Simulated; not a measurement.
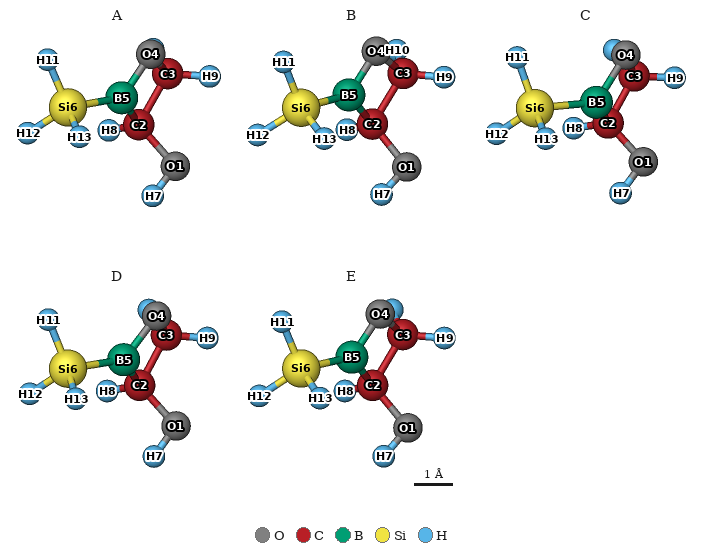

5 geometries from one relaxation of C2H7BO2Si, in shuffled order. Style: ball-and-stick. Shown from a free direction.

The run prepares the start of a later molecular dynamics calculation, from a guessed geometry.

These are results of an electronic-structure code, RKS r2SCAN-D4/STO-3G, not measurements. (no spin polarisation; force threshold 0.02 eV/Å; at most 40 steps)

**Order the frames from highest to lowest energy.**

C, D, A, E, B. They are steps 0, 1, 2, 5, 9, at +1.960 eV, +0.418 eV, +0.120 eV, +0.019 eV relative to the last. The energy falls by 1.960 eV in 8 accepted moves (9 points after the start). Largest force component: 6 eV/Å at the start, 0.013 eV/Å at the end. The line search rejected the trial step at point 3 of the run, counted from 0. The largest move after the best rigid fit is that of B5, 0.52 Å. Largest moves by element: B 0.52 Å, H 0.48 Å, O 0.43 Å, C 0.16 Å, Si 0.05 Å. Among the contacts that change: O4–B5 1.552 → 1.387 Å, C3–O4 1.373 → 1.511 Å, C2–C3 1.447 → 1.576 Å, O1–C2 1.392 → 1.472 Å. Bond angles that change, for instance: C2–B5–O4 84.6° → 94.6°, C2–B5–Si6 129.9° → 138.9°, O1–C2–B5 112.4° → 120.6°. Cost: 38 s on 1 thread of Arm Neoverse V2 (shared host), peak memory 0.14 GiB.

Limits of the set-up: STO-3G is a minimal basis, so the numbers are rough.
